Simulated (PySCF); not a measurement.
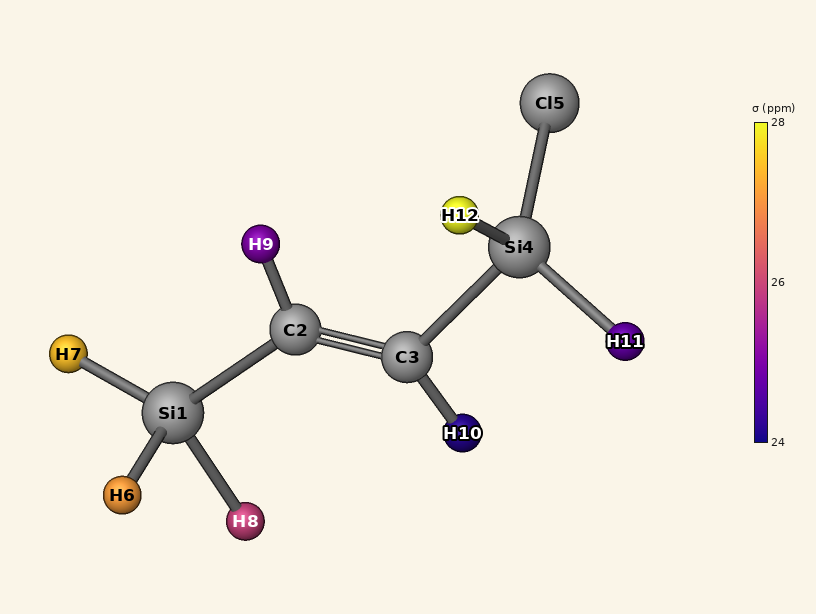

Atoms are coloured by their isotropic NMR shieldings (H only, the others grey). Geometry: a frame of a GFN2-xTB molecular-dynamics simulation, not a minimum. Level of theory: GIAO PBE0/pcSseg-1 NMR shielding, non-relativistic, gas phase (PySCF 2.14.0).

Give the isotropic NMR shieldings of the H atoms atom by atom.

```tsv
atom	σ (ppm)
H6	27.10
H7	27.48
H8	25.94
H9	25.02
H10	24.17
H11	24.75
H12	27.98
```

The PBE0/pcSseg-1 NMR shielding run behind this (12 atoms in its input) took 27 s of wall time on one thread (processor not recorded).
